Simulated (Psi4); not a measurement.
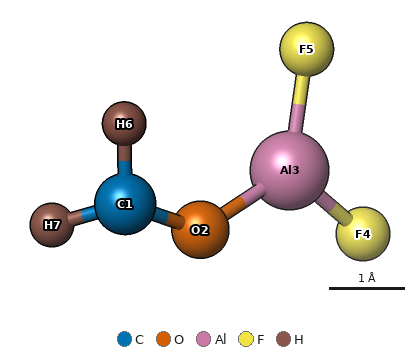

The input geometry (ball-and-stick view, seen at a tilt; atoms are numbered from 1 in the order of the input). Sticks mark near contacts. Bond lengths as drawn: Al–F 1.63 to 1.64 Å, Al–O 1.66 Å, C–H 1.09 to 1.10 Å and C–O 1.40 Å.

# Single-point calculation, with input and output: CH2AlF2O

System: CH2AlF2O, multiplicity 2.
Method: r2SCAN/def2-SVP, UKS, dispersion D4 (Psi4 1.11).

### Input file (calc.in)
```
memory 1600 mb

molecule {
  0 2
  C     -0.239000     0.900700     0.881500
  O     -0.459800    -0.316300     0.222600
  Al     0.227600    -1.156300    -1.035300
  F     -0.392600    -2.602700    -1.474500
  F      1.520300    -0.581200    -1.861800
  H      0.609600     1.454200     0.465200
  H     -1.131100     1.528900     0.804800
  symmetry c1
}

set globals {
  reference uks
}

energy("r2scan-d4/def2-SVP")
print_variables()
```

Run on 1 thread of Intel Xeon (Granite Rapids), 64 GiB of memory available, shared host.

Command:
```bash
psi4 -n 1 calc.in calc.out
```

### Output
```
Psi4 1.11 release

   => Loading Basis Set <=

    Name: DEF2-SVP
    Role: ORBITAL
    Keyword: BASIS

   => R2SCAN-D4(BJ,EEQ)ATM: Empirical Dispersion <=

        a1 =       0.515592
        a2 =       5.773429
       alp =      16.000000
        s6 =       1.000000
        s8 =       0.601875
        s9 =       1.000000
        ga =       3.000000
        gc =       2.000000
        wf =       6.000000

         ---------------------------------------------------------
                                   SCF
                              UKS Reference
                        1 Threads,   1525 MiB Core
         ---------------------------------------------------------

  ==> Geometry <==

    Molecular point group: c1
    Full point group: C1

    Geometry (in Angstrom), charge = 0, multiplicity = 2:

       Center              X                  Y                   Z               Mass
    ------------   -----------------  -----------------  -----------------  -----------------
         C           -0.416046509968     1.773771581458     1.680540160527    12.000000000000
         O           -0.636846509968     0.556771581458     1.021640160527    15.994914619570
         AL           0.050553490032    -0.283228418542    -0.236259839473    26.981538530000
         F           -0.569646509968    -1.729628418542    -0.675459839473    18.998403162730
         F            1.343253490032     0.291871581458    -1.062759839473    18.998403162730
         H            0.432553490032     2.327271581458     1.264240160527     1.007825032230
         H           -1.308146509968     2.401971581458     1.603840160527     1.007825032230

  Running in c1 symmetry.

  Rotational constants: A =      0.21824  B =      0.09605  C =      0.06709 [cm^-1]
  Rotational constants: A =   6542.61409  B =   2879.48118  C =   2011.22971 [MHz]
  Nuclear repulsion =  217.012995034366611

  Charge       = 0
  Multiplicity = 2
  Electrons    = 47
  Nalpha       = 24
  Nbeta        = 23

  ==> Algorithm <==

  SCF Algorithm Type is DF.
  DIIS enabled.
  MOM disabled.
  Fractional occupation disabled.
  Guess Type is SAD.
  Energy threshold   = 1.00e-06
  Density threshold  = 1.00e-06
  Integral threshold = 1.00e-12

  ==> Primary Basis <==

  Basis Set: DEF2-SVP
    Blend: DEF2-SVP
    Number of shells: 38
    Number of basis functions: 84
    Number of Cartesian functions: 89
    Spherical Harmonics?: true
    Max angular momentum: 2

  ==> DFT Potential <==

   => LibXC <=

    Version 7.1.2

   => Composite Functional: R2SCAN-D4BJEEQATM <=

    r2SCAN Meta-GGA XC Functional  (0.1021/acs.jpclett.0c02405)

    Deriv               =              1
    GGA                 =           TRUE
    Meta                =           TRUE

    Exchange Hybrid     =          FALSE
    MP2 Hybrid          =          FALSE

   => Exchange Functionals <=

    1.0000   XC_MGGA_X_R2SCAN

   => Correlation Functionals <=

    1.0000   XC_MGGA_C_R2SCAN

   => LibXC Density Thresholds  <==

    XC_MGGA_C_R2SCAN:  1.00E-15
    XC_MGGA_X_R2SCAN:  1.00E-11

   => Molecular Quadrature <=

    Radial Scheme          =       TREUTLER
    Pruning Scheme         =           NONE
    Nuclear Scheme         =       TREUTLER

    Blocking Scheme        =         OCTREE
    BS radius alpha        =              1
    Pruning alpha          =              1
    Radial Points          =             75
    Spherical Points       =            302
    Total Points           =         152368
    Total Blocks           =           1210
    Max Points             =            256
    Max Functions          =             82
    Weights Tolerance      =       1.00E-15

   => Loading Basis Set <=

    Name: (DEF2-SVP AUX)
    Role: JKFIT
    Keyword: DF_BASIS_SCF

  ==> Integral Setup <==

  DFHelper Memory: AOs need 0.026 GiB; user supplied 0.469 GiB.
  SCF_SUBTYPE=INCORE selected. In-core MEM_DF algorithm will be used.
  Using in-core AOs.

  ==> MemDFJK: Density-Fitted J/K Matrices <==

    J tasked:                   Yes
    K tasked:                    No
    wK tasked:                   No
    Memory [MiB]:               479
    Algorithm:                 Core
    Schwarz Cutoff:           1E-12
    Mask sparsity (%):       5.6406
    Fitting Condition:        1E-10

   => Auxiliary Basis Set <=

  Basis Set: (DEF2-SVP AUX)
    Blend: DEF2-UNIVERSAL-JKFIT
    Number of shells: 150
    Number of basis functions: 470
    Number of Cartesian functions: 563
    Spherical Harmonics?: true
    Max angular momentum: 4

  Cached 100.0% of DFT collocation blocks in 0.649 [GiB].

  Minimum eigenvalue in the overlap matrix is 1.4769448561E-02.
  Reciprocal condition number of the overlap matrix is 3.1790492091E-03.
    Using symmetric orthogonalization.

  ==> Pre-Iterations <==

  SCF Guess: Superposition of Atomic Densities via on-the-fly atomic UHF (no occupation information).

   -------------------------
    Irrep   Nso     Nmo
   -------------------------
     A         84      84
   -------------------------
    Total      84      84
   -------------------------

  ==> Iterations <==

                           Total Energy        Delta E     RMS |[F,P]|

   @DF-UKS iter SAD:  -555.38506982073409   -5.55385e+02   0.00000e+00
   @DF-UKS iter   1:  -555.99717187043461   -6.12102e-01   1.02541e-02 DIIS/ADIIS
   @DF-UKS iter   2:  -555.42196599244869    5.75206e-01   1.77805e-02 DIIS/ADIIS
   @DF-UKS iter   3:  -556.26485215259140   -8.42886e-01   2.07640e-03 DIIS/ADIIS
   @DF-UKS iter   4:  -556.27417228911793   -9.32014e-03   1.14340e-03 DIIS/ADIIS
   @DF-UKS iter   5:  -556.27749878660381   -3.32650e-03   2.35272e-04 DIIS/ADIIS
   @DF-UKS iter   6:  -556.27763623647513   -1.37450e-04   8.25823e-05 DIIS
   @DF-UKS iter   7:  -556.27766104280693   -2.48063e-05   1.08907e-05 DIIS
   @DF-UKS iter   8:  -556.27766197120661   -9.28400e-07   4.29415e-06 DIIS
   @DF-UKS iter   9:  -556.27766205650062   -8.52940e-08   3.20714e-06 DIIS
   @DF-UKS iter  10:  -556.27766208336254   -2.68619e-08   1.10258e-06 DIIS
   @DF-UKS iter  11:  -556.27766208750188   -4.13934e-09   1.91990e-07 DIIS
  Energy and wave function converged.

  ==> Post-Iterations <==

   Electrons on quadrature grid:
      Nalpha   =   23.9999998137 ; deviation = -1.863e-07
      Nbeta    =   22.9999994637 ; deviation = -5.363e-07
      Ntotal   =   46.9999992774 ; deviation = -7.226e-07

   @Spin Contamination Metric:   3.655548484E-03
   @S^2 Expected:                7.500000000E-01
   @S^2 Observed:                7.536555485E-01
   @S   Expected:                5.000000000E-01
   @S   Observed:                5.000000000E-01

    Orbital Energies [Eh]
    ---------------------

    Alpha Occupied:

       1A    -55.805269     2A    -24.469841     3A    -24.468008
       4A    -18.987067     5A    -10.123265     6A     -4.121102
       7A     -2.665717     8A     -2.659678     9A     -2.658598
      10A     -1.097504    11A     -1.089094    12A     -0.975569
      13A     -0.638112    14A     -0.477846    15A     -0.431259
      16A     -0.427782    17A     -0.404647    18A     -0.386806
      19A     -0.378254    20A     -0.371941    21A     -0.367751
      22A     -0.356540    23A     -0.287630    24A     -0.206395

    Alpha Virtual:

      25A     -0.047603    26A      0.000422    27A      0.072679
      28A      0.100119    29A      0.124403    30A      0.156239
      31A      0.180174    32A      0.203489    33A      0.300113
      34A      0.359567    35A      0.401883    36A      0.434750
      37A      0.461179    38A      0.477054    39A      0.492898
      40A      0.533914    41A      0.581338    42A      0.626973
      43A      0.659300    44A      0.670477    45A      0.849174
      46A      0.861205    47A      0.991699    48A      1.037023
      49A      1.119368    50A      1.196929    51A      1.222193
      52A      1.235949    53A      1.272361    54A      1.285547
      55A      1.343467    56A      1.374945    57A      1.472376
      58A      1.484714    59A      1.627548    60A      1.640758
      61A      1.641602    62A      1.814379    63A      1.850222
      64A      1.926252    65A      2.088503    66A      2.152615
      67A      2.311642    68A      2.630289    69A      2.732669
      70A      2.778477    71A      2.874883    72A      2.947193
      73A      3.058462    74A      3.064229    75A      3.064719
      76A      3.069394    77A      3.121366    78A      3.144291
      79A      3.147351    80A      3.178555    81A      3.267323
      82A      3.334896    83A      3.500467    84A      3.645292

    Beta Occupied:

       1A    -55.805140     2A    -24.469813     3A    -24.467971
       4A    -18.983182     5A    -10.106323     6A     -4.120966
       7A     -2.665415     8A     -2.659538     9A     -2.658399
      10A     -1.097446    11A     -1.089045    12A     -0.966573
      13A     -0.609098    14A     -0.468660    15A     -0.426404
      16A     -0.422315    17A     -0.403086    18A     -0.384063
      19A     -0.377966    20A     -0.367632    21A     -0.360220
      22A     -0.336477    23A     -0.281486

    Beta Virtual:

      24A     -0.079800    25A     -0.043551    26A      0.005290
      27A      0.080952    28A      0.108028    29A      0.134993
      30A      0.167004    31A      0.198623    32A      0.206604
      33A      0.304528    34A      0.364897    35A      0.409084
      36A      0.455631    37A      0.474983    38A      0.501026
      39A      0.548837    40A      0.550916    41A      0.593607
      42A      0.642480    43A      0.676815    44A      0.689039
      45A      0.853081    46A      0.867132    47A      1.006007
      48A      1.046693    49A      1.128598    50A      1.198357
      51A      1.222718    52A      1.236413    53A      1.273053
      54A      1.286601    55A      1.361885    56A      1.380998
      57A      1.482472    58A      1.493761    59A      1.629218
      60A      1.642131    61A      1.668035    62A      1.820828
      63A      1.873633    64A      1.955122    65A      2.124103
      66A      2.188036    67A      2.329839    68A      2.642958
      69A      2.748828    70A      2.788005    71A      2.888606
      72A      2.971832    73A      3.061726    74A      3.064334
      75A      3.065578    76A      3.069577    77A      3.122221
      78A      3.145546    79A      3.152818    80A      3.179166
      81A      3.268287    82A      3.345682    83A      3.503542
      84A      3.646034

    Final Occupation by Irrep:
              A
    DOCC [    23 ]
    SOCC [     1 ]
    NA   [    24 ]
    NB   [    23 ]

  @DF-UKS Final Energy:  -556.27766208750188

   => Energetics <=

    Nuclear Repulsion Energy =            217.0129950343666110
    One-Electron Energy =               -1204.2312943740548690
    Two-Electron Energy =                 485.2748302021924474
    DFT Exchange-Correlation Energy =     -54.3331668021097940
    Empirical Dispersion Energy =          -0.0010261478963259
    VV10 Nonlocal Energy =                  0.0000000000000000
    Total Energy =                       -556.2776620875018807

  UHF NO Occupations:
  HONO-2 :   22  A 1.9996137
  HONO-1 :   23  A 1.9990951
  HONO-0 :   24  A 1.0000000
  LUNO+0 :   25  A 0.0009049
  LUNO+1 :   26  A 0.0003863
  LUNO+2 :   27  A 0.0003759
  LUNO+3 :   28  A 0.0001314

Computation Completed

Properties will be evaluated at   0.000000,   0.000000,   0.000000 [a0]

Properties computed using the SCF density matrix

 Multipole Moments:

 ------------------------------------------------------------------------------------
     Multipole            Electronic (a.u.)      Nuclear  (a.u.)        Total (a.u.)
 ------------------------------------------------------------------------------------

 L = 1.  Multiply by 2.5417464519 to convert [e a0] to [Debye]
 Dipole X            :          1.5518379           -1.6005715           -0.0487337
 Dipole Y            :         -5.5008482            6.0551820            0.5543338
 Dipole Z            :         -4.4476211            4.5525157            0.1048946
 Magnitude           :                                                    0.5662719

 ------------------------------------------------------------------------------------

	total time  =         10 seconds =       0.17 minutes

  Variable Map:
  ----------------------------------------------------------------------------
  "CURRENT ENERGY"                                    =>    -556.277662087502
  "CURRENT REFERENCE ENERGY"                          =>    -556.277662087502
  "DD SOLVATION ENERGY"                               =>       0.000000000000
  "DFT FUNCTIONAL TOTAL ENERGY"                       =>    -556.276635939606
  "DFT TOTAL ENERGY"                                  =>    -556.277662087502
  "DFT VV10 ENERGY"                                   =>       0.000000000000
  "DFT XC ENERGY"                                     =>     -54.333166802110
  "DISPERSION CORRECTION ENERGY"                      =>      -0.001026147896
  "GRID ELECTRONS ALPHA"                              =>      23.999999813728
  "GRID ELECTRONS BETA"                               =>      22.999999463697
  "GRID ELECTRONS TOTAL"                              =>      46.999999277425
  "NUCLEAR REPULSION ENERGY"                          =>     217.012995034367
  "ONE-ELECTRON ENERGY"                               =>   -1204.231294374055
  "PCM POLARIZATION ENERGY"                           =>       0.000000000000
  "PE ENERGY"                                         =>       0.000000000000
  "R2SCAN-D4(BJ,EEQ)ATM DISPERSION CORRECTION ENERGY" =>      -0.001026147896
  "SCF ITERATION ENERGY"                              =>    -556.277662087502
  "SCF ITERATIONS"                                    =>      11.000000000000
  "SCF TOTAL ENERGY"                                  =>    -556.277662087502
  "TWO-ELECTRON ENERGY"                               =>     485.274830202192
  "XC GRID RADIAL POINTS"                             =>      75.000000000000
  "XC GRID SPHERICAL POINTS"                          =>     302.000000000000
  "XC GRID TOTAL POINTS"                              =>  152368.000000000000

  Array Variable Map:
  ----------------------------------------------------------------------------
  "CURRENT DIPOLE"                                    =>      -0.048733652922 ... 0.104894613332 1 by 3
  "SCF DIPOLE"                                        =>      -0.048733652922 ... 0.104894613332 1 by 3
  "SCF TOTAL ENERGIES"                                =>    -555.385069820734 ... -556.277662087502 1 by 12

    Psi4 run time: 0:00:10.56
```

### Key numbers

- outcome: converged
- total energy: −556.277662 hartree
- dispersion energy: −0.001026 hartree
- basis functions: 84
- ⟨S²⟩: 0.754
- dipole moment: 1.44 D
- wall time: 12 s
- peak memory: 0.91 GiB
